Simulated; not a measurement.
# AgBr/CaSe: band offsets and transmission through a thin layer, part 3 of 6

Is the second crystal in AgBr/CaSe a barrier for electrons, for holes, or both? The lead is AgBr rock salt(001) and the layer set into it CaSe rock salt(001), on a common net of side 4.214 Å (+2.1 % and +0.0 % against typed lattice constants near PBE's). Layer spacings come from each crystal relaxed along the normal on that net, and the joins take the mean spacing. The first steps treat the bulk crystals alone. PBEsol has lattice constants of its own, so the true strain differs.

PBEsol DFT, plane waves, PAW files (the session's first sound run).

So far. Step 3 (Band edges, strain -0.0001, crystal CaSe rock salt(001)): The searched edges give 1.93 eV, as on the mesh. Step 5 (Band edges, strain 0.0205, crystal AgBr rock salt(001)): The searched edges give 0.323 eV, as on the mesh.

## (6) Transmission through the layer, stack AgBr 6 / CaSe 1, barrier thickness 2.82 Å

This step: PBEsol DFT, plane waves, PAW files; ballistic transmission by layer matching, the first crystal as both leads.

System of this step: AgBr (6) / CaSe (1). The cell holds 14 atoms: 6 Br, 6 Ag, 1 Se and 1 Ca. Cell: a = 4.214 Å, b = 4.214 Å, c = 19.444 Å, α = 83.8°, β = 83.8°, γ = 90.0°. Regions: 0: AgBr, 12 atoms (6 Br and 6 Ag); 1: CaSe, 2 atoms (1 Se and 1 Ca). The structure's axis is c.

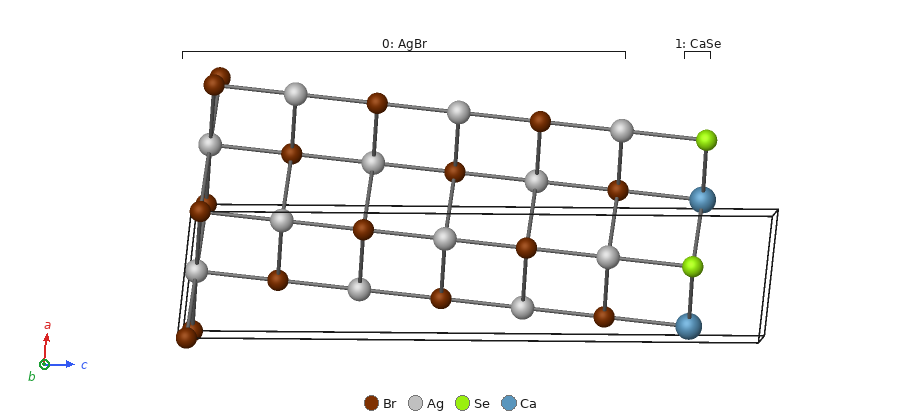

The cell of this step (bromine brown, silver light grey, selenium green, calcium blue). 2×1×1 cells are drawn. Some periodic images of atoms are drawn too.

The layer is set into the first crystal, whose middle serves as both leads. T(E) is solved over a window about the lead's gap, at the wavevectors (0, 0) and (0, 0.5).

Contents of input.yaml:

```yaml
crystal:
  lattice:
    - [4.214, 0.0, 0.0]
    - [0.0, 4.214, 0.0]
    - [2.107, 2.107, 19.213902763]
  atoms:
    - { symbol: Br, position: [0.0, 0.0, 0.0] }
    - { symbol: Ag, position: [0.5, 0.5, 0.0] }
    - { symbol: Br, position: [0.4293335287, 0.4293335287, 0.1413329427] }
    - { symbol: Ag, position: [-0.0706664713, -0.0706664713, 0.1413329427] }
    - { symbol: Br, position: [-0.1413329427, -0.1413329427, 0.2826658853] }
    - { symbol: Ag, position: [0.3586670573, 0.3586670573, 0.2826658853] }
    - { symbol: Br, position: [0.288000586, 0.288000586, 0.423998828] }
    - { symbol: Ag, position: [-0.211999414, -0.211999414, 0.423998828] }
    - { symbol: Br, position: [-0.2826658853, -0.2826658853, 0.5653317706] }
    - { symbol: Ag, position: [0.2173341147, 0.2173341147, 0.5653317706] }
    - { symbol: Br, position: [0.1466676434, 0.1466676434, 0.7066647133] }
    - { symbol: Ag, position: [-0.3533323566, -0.3533323566, 0.7066647133] }
    - { symbol: Se, position: [-0.4266661783, -0.4266661783, 0.8533323566] }
    - { symbol: Ca, position: [0.0733338217, 0.0733338217, 0.8533323566] }
kpoints:
  mp_grid: { grid: [6, 6, 1] }
scf:
  occupations: { method: fermi_dirac, width: 0.02585 }
  max_iter: 120
hamiltonian:
  xc: pbesol
output:
  eigenvalues: true
  transmission:
    leads: [[4, 6]]
    kpoints: [[0.0, 0.0], [0.0, 0.5]]
    e_range: [-1.66, 2.14]
    de: 0.05
  write_potential: true
  write_density: true
  volumetric_format: npy
```

On the command line:

```sh
$ dft run input.yaml --threads 8 --pin off --max-ram 20480MiB --backend cpu --events-out ev --progress --plain --runs-dir out
```

Numbers of over 12 decimals in the logs are rounded to 6 here.

Output:

```text
Warning: crystal.symmetry: narrowed to the stabiliser of the k-point mesh — unitary ops 16 → 4; excluded 12 operations that carry a point of the 6×6×1 mesh (shift [0, 0, 0]) off the mesh (the run samples exactly the mesh kpoints.mp_grid names, as under crystal.symmetry.detect: false, and its converged state has the mesh's symmetry, not the crystal's; ε∞, the Born charges and the force constants of a linear response (`dielectric:` by the response, `phonons.method: dfpt`) are averaged over those of the crystal's operations that the state keeps within a tolerance, where `mesh_tensors`, `unaveraged_element` or `gamma_mean_max_change_ev_ang2` stands beside them; [rest of the remark cut]
[...]
Crystal: 14 atoms, lattice volume = 341.197 Å³
Basis set: ecut = 420 eV, 6605 PW (Γ)
Bands: 110, of which v1, the nominal top of the filled ones, is band 91 counted from 1 (90 counted from 0)
Symmetry: 4 space group operations
k-points: 13 of 36
[...]
SCF iter   1: F=—  HF=-68777.368702 eV  |F-HF|=—  |Δ(HF+E_count)|=         —  Δρ=5.39e-3  dr2=1.05e-1  ethr=1.77e-3  ⟨swp⟩=7.3  Hψ=5997  notcnv=0  defer=26
[...]
SCF iter   8: F=-68777.339308 eV  HF=-68777.339308 eV  |F-HF|=3.81e-9  |Δ(HF+E_count)|=   3.18e-8  Δρ=1.60e-6  dr2=9.87e-9  ethr=5.49e-11  ⟨swp⟩=9.5  Hψ=4732  notcnv=0
SCF 1 converged in 8 iterations: F = -68777.339308 eV  dr2 = 9.87e-9
[...]
transmission: 15 of 64 steps passed
transmission: 26 of 64 steps passed
[...]
transmission: 64 of 64 steps passed
SCF converged after 8 iterations
Free energy (F): -68777.339308 eV
[...]
Internal energy: -68777.339220 eV  (E = F + TS)
E sigma→0 (E₀):  -68777.339264 eV
Entropy (-TS):   -0.000088 eV (-0.006 meV/atom)
Fermi energy:    8.226841 eV
[...]
--- Band table (eV; the first three rows and the last of 13) ---
  k-point 0: bands = [... 87 lower, 5.9984, 6.3543, 7.5470, 7.5470, 8.3662, 9.3999, 9.6550, 10.2298, ... 15 higher]
  k-point 1: bands = [... 87 lower, 6.7705, 6.9743, 7.0998, 7.3719, 9.2122, 9.9074, 10.0857, 10.3965, ... 15 higher]
  k-point 2: bands = [... 87 lower, 7.1293, 7.2355, 7.3620, 7.7926, 10.6927, 10.8265, 11.0033, 11.1175, ... 15 higher]
  k-point 12: bands = [... 87 lower, 6.1143, 6.5143, 6.5144, 6.6140, 9.3245, 9.6254, 9.9987, 10.7483, ... 15 higher]
--- Transmission ---
  basis      : 149 plane waves across, 32 finite elements along
  points     : 2, as listed
  energies   : 77 from -1.660000 to 2.140000 eV about the Fermi level, 0.050000 eV apart; the leads are filled to 0.000000 eV, and channels, transmission and decay are at -0.010000 eV
  crystal 0  : Br1Ag1, at the sites [4, 6], period 2.7156 Å, over 16.29 Å; its Hamiltonian steps by up to 3.6 meV
    offset         : up to 0.0000 Å between an atom of the period and one for which it stands
    channels       : 5.000000e-1 a spin
    conductance    : none, the energies end too early or step too widely for 300 K: set another output.transmission.e_range or a lower de, or, where they end at an eighth of basis.ecutwfc, a higher one
    slowest decay  : 0.1629 /Å at (0.0000, 0.5000)
  junction   : crystal 0 to crystal 0, 7.49 to 23.99 Å
    transmission   : 7.808675e-2 a spin
[...]
```

It took 12 s on 8 threads of Arm Neoverse V2, shared host; peak memory 1.7 GiB; 85 s of CPU time.

This step gave:

```
free energy                                     : -68777.3393 eV
Fermi energy                                    : 8.227 eV
potential step in the lower lead                : 3.6 meV
slowest decay in the lead, at its filling level : 0.1629 Å⁻¹
```

One spin. Transmission, mean over the listed wavevectors against energy, zero at the Fermi level:

```csv
energy (eV),"transmission, mean over the listed wavevectors"
-1.5100,0.457
-1.2600,0.435
-1.0600,0.707
-1.0100,0.602
-0.7600,0.341
-0.5100,0.201
-0.2600,0
-0.0100,0.0781
0.2400,0.325
0.4900,0.430
0.7400,0.487
0.9900,0.505
1.2400,0.516
1.4900,0.520
1.7400,0.519
1.9900,0.514
```

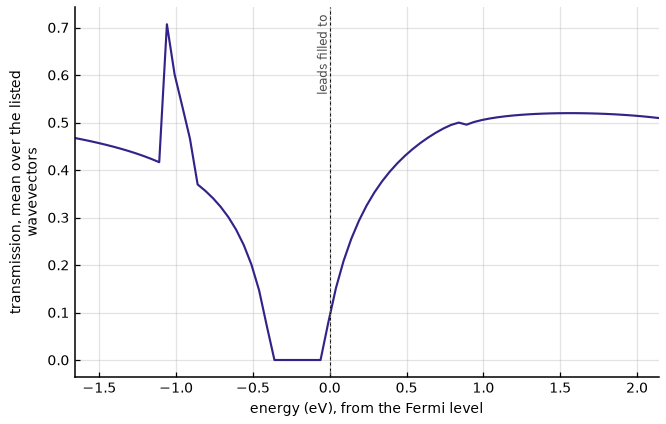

Transmission, mean over the listed wavevectors, plotted against energy.

Lower lead, k parallel (0, 0); values up to 1.5 1/Å, a degenerate pair printed once or twice; energies at which all values exceed this have no row. Table of Im kz of the slowest decaying states by energy, zero at the Fermi level:

```csv
energy (eV),decay 1 (Å⁻¹),decay 2 (Å⁻¹),decay 3 (Å⁻¹),decay 4 (Å⁻¹)
-1.5100,0.222,0.412,0.415,1.24
-1.2600,0.206,0.447,0.466,1.28
-1.0100,0.187,0.472,0.505,1.33
-0.7600,0.164,0.488,0.537,1.37
-0.5100,0.135,0.498,0.562,1.40
-0.2600,0.0932,0.431,0.576,0.582
-0.0100,0.336,0.599,0.671,1.48
0.2400,0.269,0.613,0.727,1.50
0.4900,0.203,0.624,0.769,1.49
0.7400,0.117,0.632,0.802,1.49
0.9900,0.639,0.829,1.48,-
1.2400,0.644,0.853,1.47,-
1.4900,0.647,0.872,1.46,-
1.7400,0.648,0.890,1.45,-
1.9900,0.648,0.904,1.44,-
```

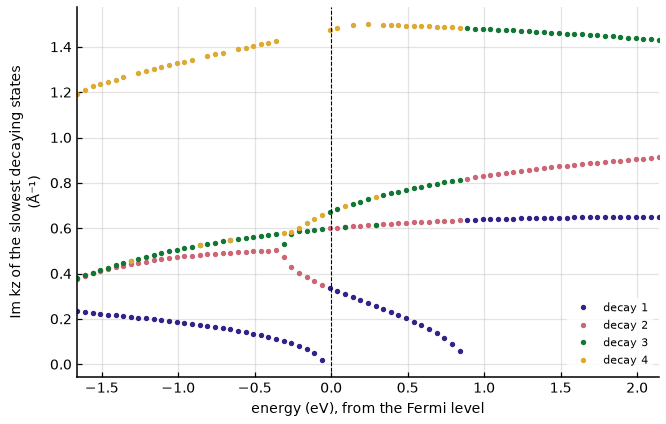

Im kz of the slowest decaying states against energy.

Lower lead, k parallel (0, 0). Re kz of states that move upwards against energy, zero at the Fermi level:

```
energy (eV)  channel 1 (Å⁻¹)  channel 2 (Å⁻¹)
     -0.210                -                -
     -0.010           0.0427                -
      0.190            0.105                -
      0.390            0.144                -
      0.590            0.176                -
      0.790            0.205                -
      0.990            -1.05            0.232
      1.190           -0.978            0.258
      1.390           -0.930            0.283
      1.590           -0.890            0.307
      1.790           -0.855            0.331
      1.990           -0.823            0.354
```

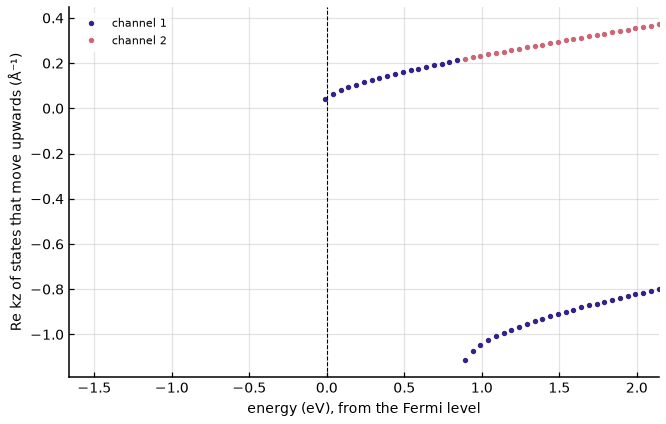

Re kz of states that move upwards against energy.

Lower lead, k parallel (0, 0.5); values up to 1.5 1/Å, a degenerate pair printed once or twice; energies at which all values exceed this have no row. Im kz of the slowest decaying states against energy, zero at the Fermi level:

| energy (eV) | decay 1 (Å⁻¹) | decay 2 (Å⁻¹) | decay 3 (Å⁻¹) | decay 4 (Å⁻¹) |
| --- | --- | --- | --- | --- |
| -1.510 | 0.479 | 0.550 | 1.44 | 1.44 |
| -1.010 | 0.597 | 1.42 | 1.48 | - |
| -0.510 | 0.372 | 0.630 | 1.35 | - |
| -0.010 | 0.163 | 0.477 | 0.658 | 1.27 |
| 0.490 | 0.236 | 0.524 | 0.524 | 0.690 |
| 0.990 | 0.274 | 0.546 | 0.744 | 1.07 |
| 1.490 | 0.285 | 0.553 | 0.845 | 0.900 |
| 1.990 | 0.266 | 0.266 | 0.550 | 0.550 |

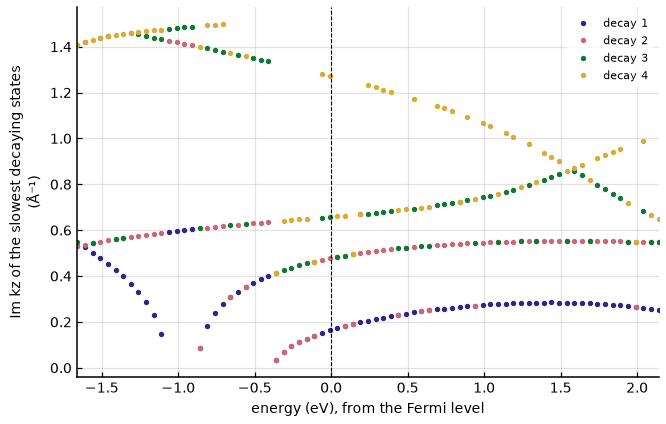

Im kz of the slowest decaying states against energy.

At the listed wavevectors the lead's channels close after -0.41 eV and open again at -0.01 eV (grid energies). At +0.19 eV, 0.2 eV over the upper of these grid energies, the mean transmission is 0.29, and at -0.61 eV it is 0.27. In the worse lead the potential repeats within 3.6 meV, which the program lets pass.

## (7) Transmission through the layer, stack AgBr 6 / CaSe 3, barrier thickness 8.66 Å

System of this step: AgBr (6) / CaSe (3). The cell holds 18 atoms: 6 Br, 6 Ag, 3 Se and 3 Ca. Its edges and angles: a = 4.214 Å, b = 4.214 Å, c = 25.232 Å, α = 85.2°, β = 85.2°, γ = 90.0°. Regions: 0: AgBr, 12 atoms (6 Br and 6 Ag); 1: CaSe, 6 atoms (3 Se and 3 Ca). The structure's axis is c.

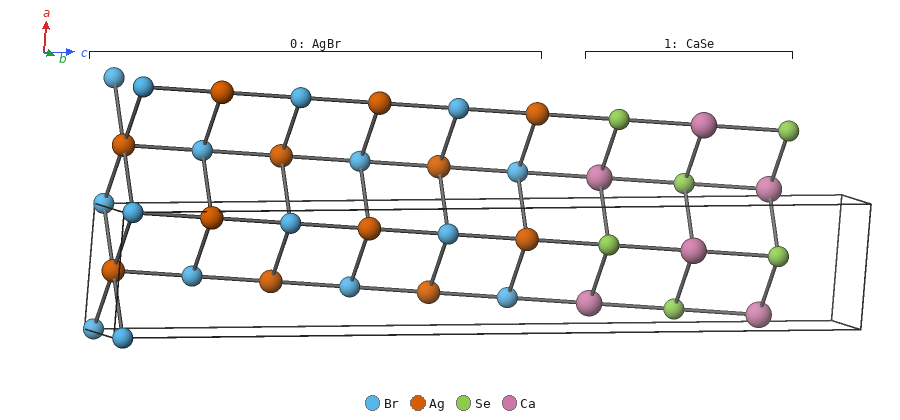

The cell of this step (bromine blue, silver orange, selenium green, calcium pink). 2×1×1 cells are drawn. Some periodic images of atoms are drawn too.

A thicker layer on the same net, with the same lead.

Contents of input.yaml:

```yaml
crystal:
  lattice:
    - [4.214, 0.0, 0.0]
    - [0.0, 4.214, 0.0]
    - [2.107, 2.107, 25.0550192794]
  atoms:
    - { symbol: Br, position: [0.0, 0.0, 0.0] }
    - { symbol: Ag, position: [0.5, 0.5, 0.0] }
    - { symbol: Br, position: [0.4458081156, 0.4458081156, 0.1083837688] }
    - { symbol: Ag, position: [-0.0541918844, -0.0541918844, 0.1083837688] }
    - { symbol: Br, position: [-0.1083837688, -0.1083837688, 0.2167675376] }
    - { symbol: Ag, position: [0.3916162312, 0.3916162312, 0.2167675376] }
    - { symbol: Br, position: [0.3374243468, 0.3374243468, 0.3251513065] }
    - { symbol: Ag, position: [-0.1625756532, -0.1625756532, 0.3251513065] }
    - { symbol: Br, position: [-0.2167675376, -0.2167675376, 0.4335350753] }
    - { symbol: Ag, position: [0.2832324624, 0.2832324624, 0.4335350753] }
    - { symbol: Br, position: [0.2290405779, 0.2290405779, 0.5419188441] }
    - { symbol: Ag, position: [-0.2709594221, -0.2709594221, 0.5419188441] }
    - { symbol: Se, position: [-0.3271968132, -0.3271968132, 0.6543936264] }
    - { symbol: Ca, position: [0.1728031868, 0.1728031868, 0.6543936264] }
    - { symbol: Se, position: [0.114520289, 0.114520289, 0.7709594221] }
    - { symbol: Ca, position: [-0.385479711, -0.385479711, 0.7709594221] }
    - { symbol: Se, position: [-0.4437626089, -0.4437626089, 0.8875252177] }
    - { symbol: Ca, position: [0.0562373911, 0.0562373911, 0.8875252177] }
kpoints:
  mp_grid: { grid: [6, 6, 1] }
scf:
  occupations: { method: fermi_dirac, width: 0.02585 }
  max_iter: 120
hamiltonian:
  xc: pbesol
output:
  eigenvalues: true
  transmission:
    leads: [[4, 6]]
    kpoints: [[0.0, 0.0], [0.0, 0.5]]
    e_range: [-1.66, 2.14]
    de: 0.05
  write_potential: true
  write_density: true
  volumetric_format: npy
  elf: true
```

Output:

```text
[...]
Crystal: 18 atoms, lattice volume = 444.922 Å³
Basis set: ecut = 420 eV, 8583 PW (Γ)
Bands: 141, of which v1, the nominal top of the filled ones, is band 117 counted from 1 (116 counted from 0)
Symmetry: 4 space group operations
k-points: 13 of 36
[...]
SCF iter   1: F=—  HF=-83221.431154 eV  |F-HF|=—  |Δ(HF+E_count)|=         —  Δρ=5.07e-3  dr2=1.36e-1  ethr=1.77e-3  ⟨swp⟩=8.5  Hψ=8119  notcnv=0  defer=25
[...]
SCF iter   8: F=-83221.393754 eV  HF=-83221.393754 eV  |F-HF|=6.18e-9  |Δ(HF+E_count)|=   1.90e-8  Δρ=1.60e-6  dr2=1.11e-8  ethr=4.27e-11  ⟨swp⟩=9.8  Hψ=7626  notcnv=0
SCF 1 converged in 8 iterations: F = -83221.393754 eV  dr2 = 1.11e-8
[...]
transmission: 17 of 82 steps passed
transmission: 30 of 82 steps passed
[...]
transmission: 82 of 82 steps passed
SCF converged after 8 iterations
Free energy (F): -83221.393754 eV
[...]
Internal energy: -83221.393754 eV  (E = F + TS)
E sigma→0 (E₀):  -83221.393754 eV
Fermi energy:    8.014701 eV
[...]
--- Band table (eV; the first three rows and the last of 13) ---
  k-point 0: bands = [... 113 lower, 7.0999, 7.0999, 7.4535, 7.4535, 8.4287, 9.1675, 9.6901, 9.7047, ... 20 higher]
  k-point 1: bands = [... 113 lower, 6.7677, 6.9417, 7.1696, 7.2035, 9.1403, 9.6845, 9.9311, 10.1853, ... 20 higher]
  k-point 2: bands = [... 113 lower, 6.8747, 7.1214, 7.3059, 7.4305, 10.5014, 10.5978, 10.8600, 10.9222, ... 20 higher]
  k-point 12: bands = [... 113 lower, 6.2274, 6.4736, 6.5012, 6.5012, 9.3259, 9.3677, 10.1226, 10.1940, ... 20 higher]
--- Transmission ---
  basis      : 149 plane waves across, 41 finite elements along
  points     : 2, as listed
[...]
channels       : 5.000000e-1 a spin
[...]
slowest decay  : 0.1556 /Å at (0.0000, 0.5000)
  junction   : crystal 0 to crystal 0, 7.49 to 29.83 Å
    transmission   : 6.263954e-4 a spin
[...]
```

Wall time 17 s (8 threads); peak memory 2.6 GiB.

This step gave:

* free energy: -83221.3938 eV
* Fermi energy: 8.015 eV
* potential step in the lower lead: 2.6 meV

One spin. Table of transmission, mean over the listed wavevectors by energy, zero at the Fermi level:

```csv
energy (eV),"transmission, mean over the listed wavevectors"
-1.5100,0.00313
-1.2600,0.00114
-1.0100,5.7e-4
-0.7600,3.5e-4
-0.5100,0.00502
-0.3600,0.0254
-0.2600,0
-0.0100,6.3e-4
0.2400,0.0209
0.4900,0.0404
0.7400,0.0627
0.9900,0.107
1.2400,0.146
1.4900,0.177
1.7400,0.201
1.9900,0.215
```

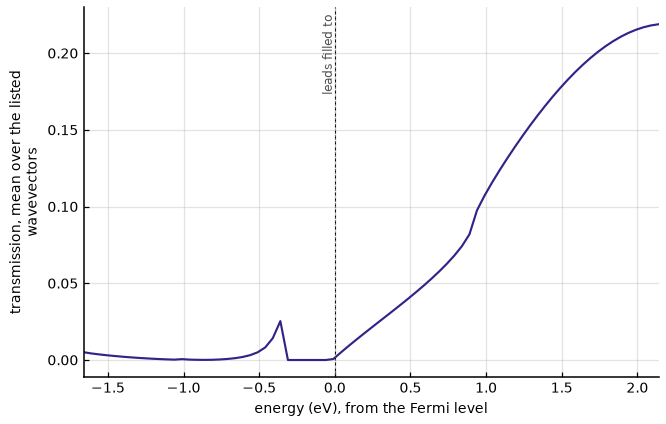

Transmission, mean over the listed wavevectors, plotted against energy.

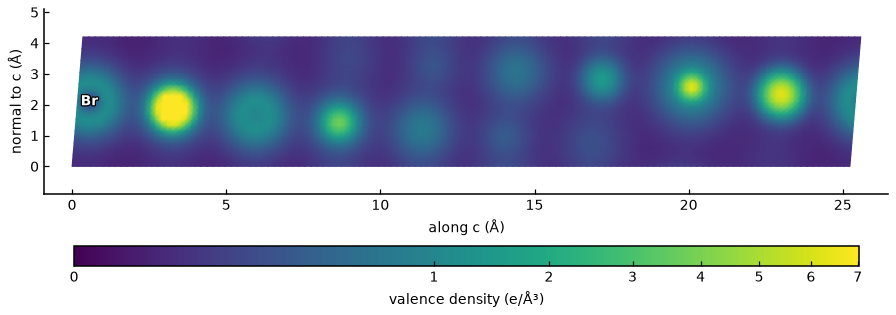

Valence density in the ca plane at fractional y = 0.000, with atoms of Br within 0.2 Å of it. It is the smooth field of the valence electrons, not physical close to the nuclei. The map starts off the cell's origin, so that atoms lie inside it. The colour scale is stretched toward low values.

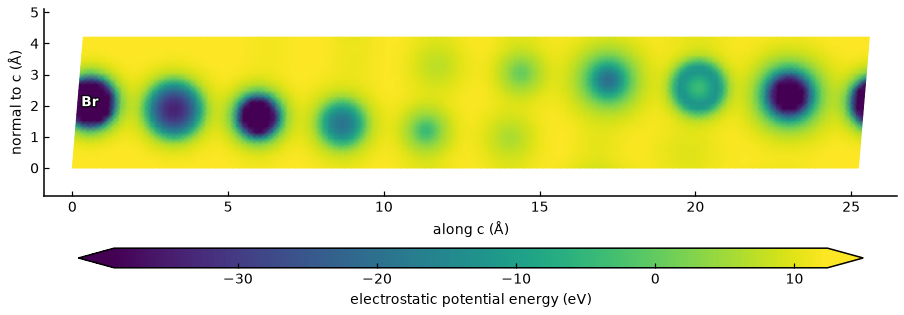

Electrostatic potential energy in the ca plane at fractional y = 0.000, with atoms of Br within 0.2 Å of it. With pseudopotentials it is smooth inside the atoms' cores, unlike the true potential. The map starts off the cell's origin, so that atoms lie inside it.

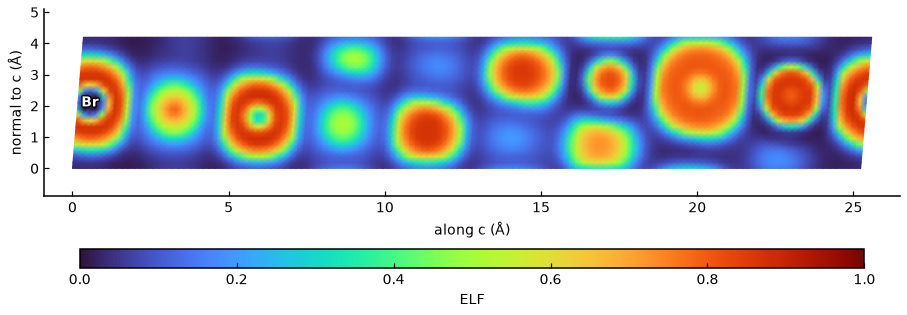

ELF in the ca plane at fractional y = 0.000, with atoms of Br within 0.2 Å of it. It is the smooth field of the valence electrons, not physical close to the nuclei. The map starts off the cell's origin, so that atoms lie inside it.

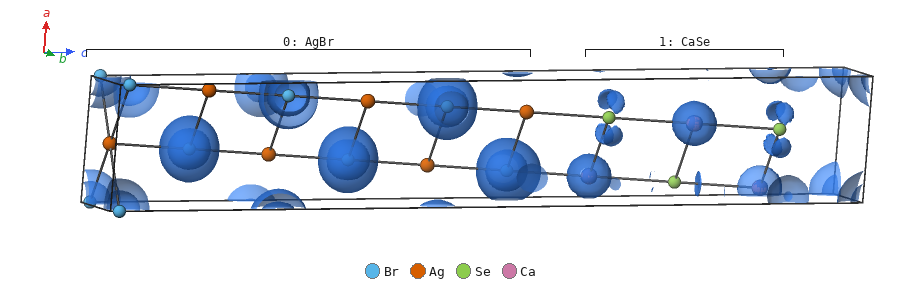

Surface of ELF = 0.81.

At the listed wavevectors the lead's channels close after -0.36 eV and open again at -0.01 eV (grid energies). At +0.19 eV, 0.2 eV over the upper of these grid energies, the mean transmission is 0.017, and at -0.56 eV it is 0.0031. In the worse lead the potential repeats within 2.6 meV, which the program lets pass.

(Part 3 of 6 ends here.)

[Logs are printed without paths, hosts, clocks, repeated set-up lines and the standing remarks that a program may print on its own settings, such as how far it seeks lower states.]

[Hosts, paths, dates, database ids (printed as entryN), source tags and the programs' standing remarks are cut or masked in the printed files.]
